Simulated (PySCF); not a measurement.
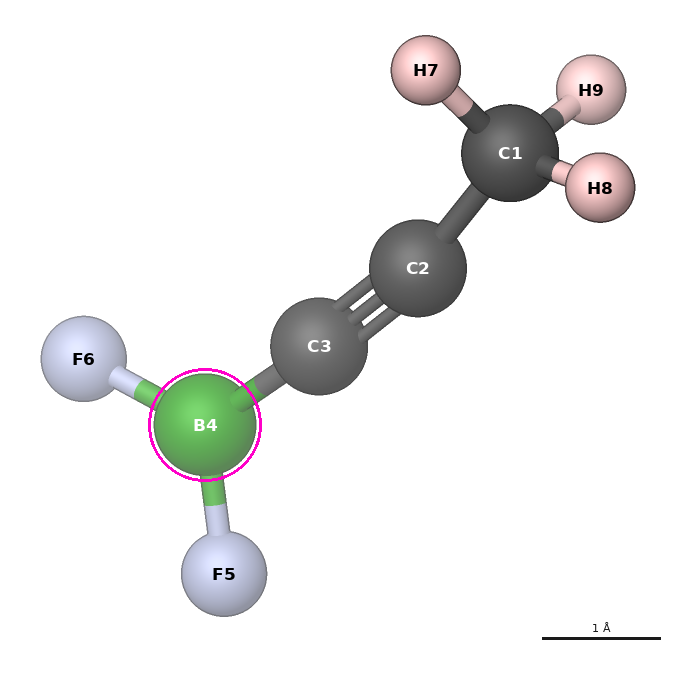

Orthographic view. Distant atoms are faded towards the background colour. Geometry: a frame of a GFN2-xTB molecular-dynamics simulation, not a minimum.

### Which atoms are bonded to the circled atom?

The circled atom is B4; it is bonded to C3, F5, F6.

### Of C1 and H9, which is nearer the viewer?

C1; the bond to H9 points away from the viewer, so it looks shorter than its 1.17 Å.

### Which two atoms are farthest apart in space?

F6 and H8, 5.80 Å.

### What is the shortest path along bonds from the circled atom to H8?

B4–C3–C2–C1–H8, 4 bonds; through space the two are 4.85 Å apart.

The PBE0/pcSseg-1 NMR shielding run behind this (9 atoms in its input) took 15 s of wall time on one thread (processor not recorded).
